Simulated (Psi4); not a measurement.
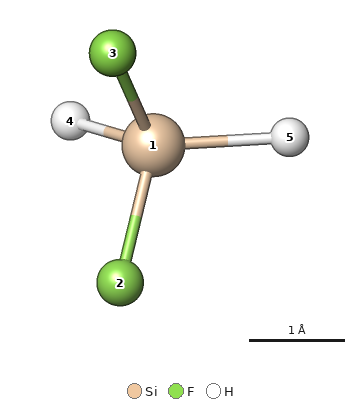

**Figure 1.** The input geometry (ball-and-stick view, seen at a tilt; atoms are numbered from 1 in the order of the input). Bond lengths as drawn: F–Si 1.59 Å and H–Si 1.44 Å.

**Polarizability calculation of SiH₂F₂**

The run: polarizability calculation of SiH₂F₂. Method and program: HF/cc-pVTZ-DK, RHF, sfX2C (Psi4 1.11).

The geometry comes from this level: GFN2-xTB.

## Input (calc.py)
```python
import psi4

psi4.set_memory('1600 MB')
psi4.set_num_threads(1)
psi4.set_output_file('run.log', False)

mol = psi4.geometry("""
0 1
Si    -0.17264538     0.00105825    -0.12149049
F      0.01746107    -0.03560244     2.88466693
F      2.71368451     0.02008779    -0.98216626
H     -1.28527833     2.37689752    -0.86084584
H     -1.27318408    -2.36244111    -0.92014544
units bohr
no_reorient
no_com
""")

psi4.set_options({
    'basis': 'cc-pVTZ-DK',
    'reference': 'rhf',
    'ints_tolerance': 1e-08,
    'relativistic': 'x2c',
})

e_tot, wfn = psi4.properties("hf", properties=['dipole_polarizabilities'], molecule=mol, return_wfn=True)
print('E =', round(e_tot, 9))
```

Hardware: 1 thread of INTEL XEON PLATINUM @ 2.10GHz (Emerald Rapids), 24 GiB of memory available, shared host.

Launch command:
```bash
python calc.py
```

## Output
```
h
    h
    h

    -----------------------------------------------------------------------

    Memory:     1.5 GiB
    Threads:    1
                ecpint, einsums, f̶o̶r̶t̶e̶, gauxc, gcp, g̶d̶m̶a̶, geometric, g̶p̶u̶_̶d̶f̶c̶c̶,
                i̶n̶t̶e̶g̶r̶a̶t̶o̶r̶x̶x̶, i̶p̶i̶, libefp, m̶d̶i̶, m̶p̶2̶d̶, m̶r̶c̶c̶, ooo,
                o̶p̶e̶n̶f̶e̶r̶m̶i̶o̶n̶p̶s̶i̶4̶, pcmsolver, p̶s̶i̶4̶f̶o̶c̶k̶c̶i̶, p̶s̶i̶x̶a̶s̶,
                p̶y̶e̶i̶n̶s̶u̶m̶s̶, r̶e̶s̶p̶, s̶i̶m̶i̶n̶t̶, s̶n̶s̶m̶p̶2̶,
                v̶2̶r̶d̶m̶_̶c̶a̶s̶s̶c̶f̶

   => Loading Basis Set <=

    Name: CC-PVTZ-DK
    Role: ORBITAL
    Keyword: BASIS

         ---------------------------------------------------------
                                   SCF
                              RHF Reference
                        1 Threads,   1525 MiB Core
         ---------------------------------------------------------

  ==> Geometry <==

    Molecular point group: c1
    Full point group: C1

    Geometry (in Bohr), charge = 0, multiplicity = 1:

       Center              X                  Y                   Z               Mass
    ------------   -----------------  -----------------  -----------------  -----------------
         SI          -0.172645380000     0.001058250000    -0.121490490000    27.976926534650
         F            0.017461070000    -0.035602440000     2.884666930000    18.998403162730
         F            2.713684510000     0.020087790000    -0.982166260000    18.998403162730
         H           -1.285278330000     2.376897520000    -0.860845840000     1.007825032230
         H           -1.273184080000    -2.362441110000    -0.920145440000     1.007825032230

  Running in c1 symmetry.

  Rotational constants: A =      0.49061  B =      0.27063  C =      0.18666 [cm^-1]
  Rotational constants: A =  14707.97902  B =   8113.33489  C =   5596.00161 [MHz]
  Nuclear repulsion =  119.076698482897328

  Charge       = 0
  Multiplicity = 1
  Electrons    = 34
  Nalpha       = 17
  Nbeta        = 17

  ==> Algorithm <==

  SCF Algorithm Type is DF.
  DIIS enabled.
  MOM disabled.
  Fractional occupation disabled.
  Guess Type is SAD.
  Energy threshold   = 1.00e-06
  Density threshold  = 1.00e-06
  Integral threshold = 1.00e-08

  ==> Primary Basis <==

  Basis Set: CC-PVTZ-DK
    Blend: CC-PVTZ-DK
    Number of shells: 44
    Number of basis functions: 122
    Number of Cartesian functions: 139
    Spherical Harmonics?: true
    Max angular momentum: 3

   => Loading Basis Set <=

    Name: (CC-PVTZ-DK AUX)
    Role: JKFIT
    Keyword: DF_BASIS_SCF

   => Loading Basis Set <=

    Name: (CC-PVTZ-DK AUX)
    Role: DECON
    Keyword: BASIS_RELATIVISTIC

  ==> Integral Setup <==

  DFHelper Memory: AOs need 0.038 GiB; user supplied 1.118 GiB.
  SCF_SUBTYPE=INCORE selected. In-core MEM_DF algorithm will be used.
  Using in-core AOs.

  ==> MemDFJK: Density-Fitted J/K Matrices <==

    J tasked:                   Yes
    K tasked:                   Yes
    wK tasked:                   No
    Memory [MiB]:              1144
    Algorithm:                 Core
    Schwarz Cutoff:           1E-08
    Mask sparsity (%):       2.9024
    Fitting Condition:        1E-10

   => Auxiliary Basis Set <=

  Basis Set: (CC-PVTZ-DK AUX)
    Blend: DEF2-UNIVERSAL-JKFIT
    Number of shells: 100
    Number of basis functions: 318
    Number of Cartesian functions: 381
    Spherical Harmonics?: true
    Max angular momentum: 4

 OEINTS: Using relativistic (X2C) overlap, kinetic, and potential integrals.
         ------------------------------------------------------------
         Spin-Free X2C Integrals at the One-Electron Level (SFX2C-1e)
         ------------------------------------------------------------

  ==> X2C Options <==

    Computational Basis: CC-PVTZ-DK
    X2C Basis: (CC-PVTZ-DK AUX)
    The X2C Hamiltonian will be computed in the X2C Basis

    Comparing only 122 out of 175 elements of H_Dirac

    The 1-norm of |H_X2C - H_Dirac| is: 39.938444763360

    WARNING: The X2C and Dirac Hamiltonians have substatially different eigenvalues!
             This is probably caused by the recontraction of the basis set.

  Minimum eigenvalue in the overlap matrix is 2.3981371324E-03.
  Reciprocal condition number of the overlap matrix is 5.0036220812E-04.
    Using symmetric orthogonalization.

  ==> Pre-Iterations <==

  SCF Guess: Superposition of Atomic Densities via on-the-fly atomic UHF (no occupation information).

   -------------------------
    Irrep   Nso     Nmo
   -------------------------
     A        122     122
   -------------------------
    Total     122     122
   -------------------------

  ==> Iterations <==

                           Total Energy        Delta E     RMS |[F,P]|

   @DF-RHF iter SAD:  -489.14166525598853   -4.89142e+02   0.00000e+00
   @DF-RHF iter   1:  -489.90568420072634   -7.64019e-01   3.51749e-03 ADIIS/DIIS
   @DF-RHF iter   2:  -489.95033944992474   -4.46552e-02   2.34151e-03 ADIIS/DIIS
   @DF-RHF iter   3:  -489.97074946659899   -2.04100e-02   1.68120e-04 ADIIS/DIIS
   @DF-RHF iter   4:  -489.97109912021364   -3.49654e-04   2.85858e-05 DIIS
   @DF-RHF iter   5:  -489.97111015256337   -1.10323e-05   5.50564e-06 DIIS
   @DF-RHF iter   6:  -489.97111053986367   -3.87300e-07   1.03903e-06 DIIS
   @DF-RHF iter   7:  -489.97111055698343   -1.71198e-08   2.25215e-07 DIIS
  Energy and wave function converged.

  ==> Post-Iterations <==

    Orbital Energies [Eh]
    ---------------------

    Doubly Occupied:

       1A    -69.019921     2A    -26.317313     3A    -26.317124
       4A     -6.223715     5A     -4.303941     6A     -4.303234
       7A     -4.302220     8A     -1.608639     9A     -1.587562
      10A     -0.804272    11A     -0.712330    12A     -0.698544
      13A     -0.694248    14A     -0.657119    15A     -0.637570
      16A     -0.599770    17A     -0.512112

    Virtual:

      18A      0.128592    19A      0.139765    20A      0.198720
      21A      0.237843    22A      0.271776    23A      0.282369
      24A      0.391427    25A      0.397393    26A      0.404194
      27A      0.441064    28A      0.487813    29A      0.519520
      30A      0.609546    31A      0.681694    32A      0.708087
      33A      0.889730    34A      0.906909    35A      0.918244
      36A      0.995044    37A      1.019186    38A      1.038472
      39A      1.093748    40A      1.126199    41A      1.131267
      42A      1.136846    43A      1.185630    44A      1.213030
      45A      1.219890    46A      1.258799    47A      1.282939
      48A      1.417550    49A      1.422924    50A      1.424054
      51A      1.498750    52A      1.559857    53A      1.617959
      54A      1.694271    55A      1.738310    56A      1.795177
      57A      1.928192    58A      1.942837    59A      2.320374
      60A      2.348953    61A      2.367145    62A      2.436805
      63A      2.574556    64A      2.730334    65A      2.736894
      66A      2.748012    67A      2.777940    68A      2.848069
      69A      2.889968    70A      3.024354    71A      3.116482
      72A      3.202083    73A      3.235354    74A      3.595864
      75A      3.600488    76A      3.607703    77A      3.657266
      78A      3.788320    79A      3.915997    80A      3.976338
      81A      4.011761    82A      4.145533    83A      4.246550
      84A      4.293088    85A      4.321391    86A      4.332878
      87A      4.433103    88A      4.505329    89A      5.004786
      90A      5.171821    91A      5.205470    92A      5.220402
      93A      5.281301    94A      5.338278    95A      5.777008
      96A      5.897879    97A      7.367766    98A      7.375526
      99A      7.391769   100A      7.392078   101A      7.392920
     102A      7.394354   103A      7.418711   104A      7.435583
     105A      7.439553   106A      7.443820   107A      7.450053
     108A      7.464497   109A      7.497958   110A      7.509432
     111A      8.904939   112A      8.921843   113A      8.944698
     114A      8.994970   115A      9.179280   116A      9.226819
     117A      9.230272   118A      9.292373   119A      9.357606
     120A      9.364615   121A     11.627416   122A     11.645662

    Final Occupation by Irrep:
              A
    DOCC [    17 ]
    NA   [    17 ]
    NB   [    17 ]

  @DF-RHF Final Energy:  -489.97111055698343

   => Energetics <=

    Nuclear Repulsion Energy =            119.0766984828973278
    One-Electron Energy =                -919.4963410338598351
    Two-Electron Energy =                 310.4485319939790884
    Total Energy =                       -489.9711105569834331

Computation Completed

Properties will be evaluated at   0.000000,   0.000000,   0.000000 [a0]

Properties computed using the HF density matrix

 Multipole Moments:

 ------------------------------------------------------------------------------------
     Multipole            Electronic (a.u.)      Nuclear  (a.u.)        Total (a.u.)
 ------------------------------------------------------------------------------------

 L = 1.  Multiply by 2.5417464519 to convert [e a0] to [Debye]
 Dipole X            :        -20.3125898           19.6048125           -0.7077773
 Dipole Y            :          0.1144068           -0.1103599            0.0040469
 Dipole Z            :        -14.1358510           13.6406479           -0.4952032
 Magnitude           :                                                    0.8638236

 ------------------------------------------------------------------------------------

         ---------------------------------------------------------
                       CPSCF Linear Response Solver
         ---------------------------------------------------------

   ==> Requested Responses <==

    Dipole polarizabilities

   ==> Coupled-Perturbed RHF Solver <==

    Maxiter             =         100
    Convergence         =   1.000E-06
    Number of equations =           3
   -----------------------------------------------------
     Iter   Residual RMS      Max RMS  Remain  Time [s]
   -----------------------------------------------------
    Guess      1.944e+00    1.950e+00       3         0
        1      6.924e-01    7.535e-01       3         0
        2      1.884e-01    2.173e-01       3         0
        3      4.209e-02    5.362e-02       3         0
        4      9.496e-03    1.138e-02       3         0
        5      2.635e-03    3.200e-03       3         0
        6      7.987e-04    1.105e-03       3         0
        7      1.457e-04    2.008e-04       3         0
        8      3.055e-05    3.917e-05       3         0
        9      5.677e-06    7.540e-06       3         0
       10      1.405e-06    2.064e-06       2         0
       11      4.169e-07    4.391e-07       0         0
   -----------------------------------------------------

    Solver has converged.

   ==> Response Properties <==

    => Dipole polarizabilities <=

              X          Y          Z
    ----- ---------- ---------- ----------
      X     19.79496   -0.00692    0.25893
      Y     -0.00692   22.43136    0.03777
      Z      0.25892    0.03777   19.59864

	total time  =          2 seconds =       0.03 minutes
```

## Standard output
```
E = -489.971110557
```

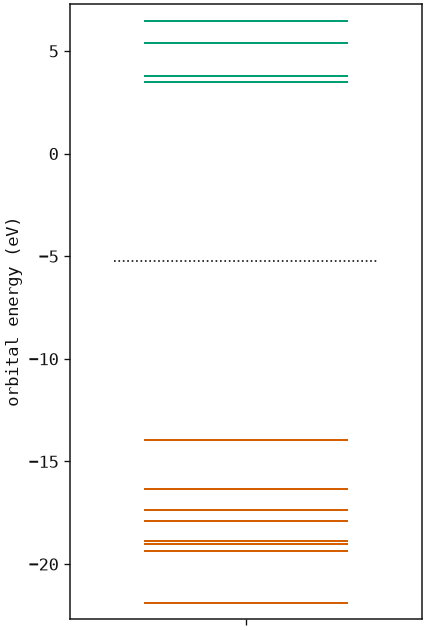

**Figure 2.** Orbital energies near the frontier; the dotted line parts filled from empty levels, and levels within 0.02 eV of each other stand side by side. Highest filled −13.94 eV, lowest empty 3.50 eV, 17.44 eV apart.

## Summary

| quantity | value |
| --- | --- |
| outcome | converged |
| total energy | −489.971111 hartree |
| basis functions | 122 |
| HOMO | −13.94 eV |
| LUMO | 3.50 eV |
| dipole moment | 2.20 D |
| wall time | 3 s |
| peak memory | 0.32 GiB |

Settings chosen away from the usual ones: ints_tolerance set to 1e-08.
